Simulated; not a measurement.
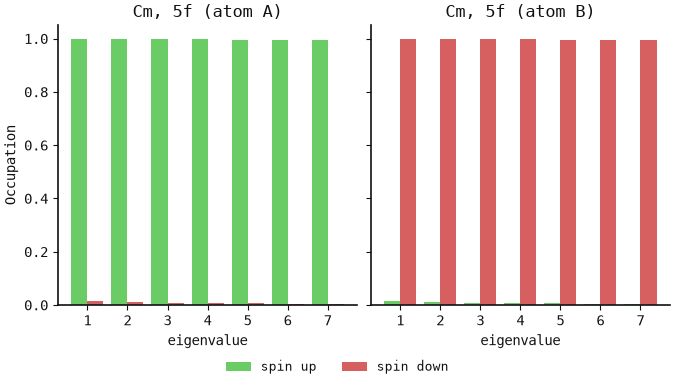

Eigenvalues of the local occupation matrix of the f shell, one panel for each unlike atom (Löwdin-orthogonalised atomic projectors).

Calculation on CmGe, space group Cmcm, 8 atoms in the cell, CrB type.

Level of theory: DFT PBE+U, scalar-relativistic, plane waves, PAW, Ueff = 4 eV on Cm f, spin-polarised, 4×4×2 k mesh, 420 eV cutoff.

What configuration do these occupations show?

Counting eigenvalues over 0.6 as filled, Cm (atom A) has 7 filled f states (f⁷), 7 up and 0 down; the eigenvalues sum to 7.0; Cm (atom B) has 7 filled f states (f⁷), 0 up and 7 down; the eigenvalues sum to 7.0.

The run may have settled in a state above the lowest, so this need not be the ground state. The structure was built from a prototype or by substitution, so it need not be a known phase. The k mesh is coarse for this system. Spin-orbit coupling is left out, which matters for Cm.

Cost: the PBE+U single point behind this (8 atoms in its input) took 11 s of wall time on 2 threads (processor not recorded). The program was a development build.
